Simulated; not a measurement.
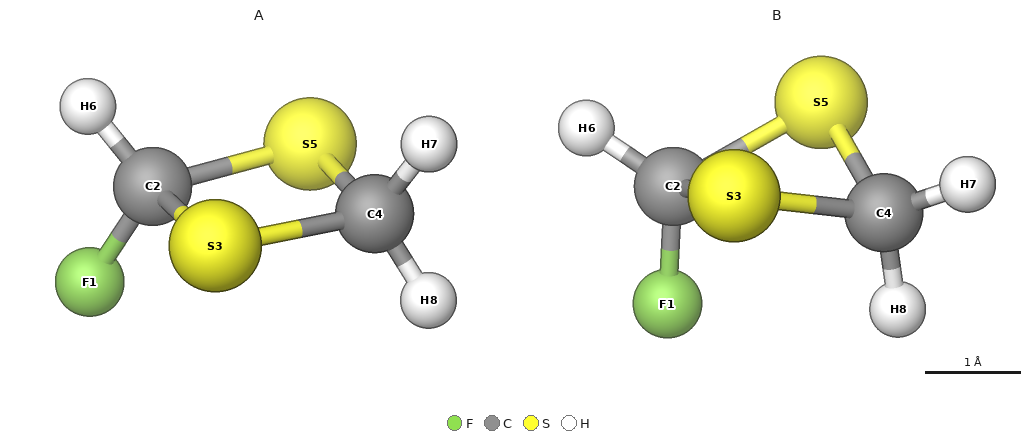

Two geometries of C2H3FS2, drawn at one scale. One is the start of a relaxation, the other its converged end. The picture is a ball-and-stick view, seen at a tilt.

Level of theory: RKS PBE0/6-31G. Settings: no spin polarisation; force threshold 0.02 eV/Å; at most 50 steps.

> Which geometry has the lower energy?

Structure A is the relaxed one. The run was meant to prepare an end point of a later path (hydrogen shift) calculation, from a guessed geometry; whether the relaxed structure still is that end point isn't judged here. After 7 geometry steps the energy has fallen by 23.7 kcal/mol. Largest force component: 4.3 eV/Å at the start, 0.0032 eV/Å at the end. The largest move after the best rigid fit is that of F1, 0.70 Å. By element the largest moves are F 0.70 Å, H 0.59 Å, S 0.54 Å, C 0.09 Å. Among the contacts that change: S3–C4 1.802 → 1.888 Å, C2–S3 1.798 → 1.877 Å, F1–C2 1.343 → 1.404 Å, C4–S5 1.849 → 1.888 Å. Bond angles that change, for instance: S3–C2–S5 87.5° → 97.0°, S3–C4–S5 87.3° → 96.2°, F1–C2–H6 115.6° → 107.7°. Among other motions, torsion angles change about S3–C4 by about 35°, C4–S5 by about 35°, C2–S5 by about 30°. The run took 49 s on 1 thread of Arm Neoverse N1 (shared host), peak memory 0.15 GiB.
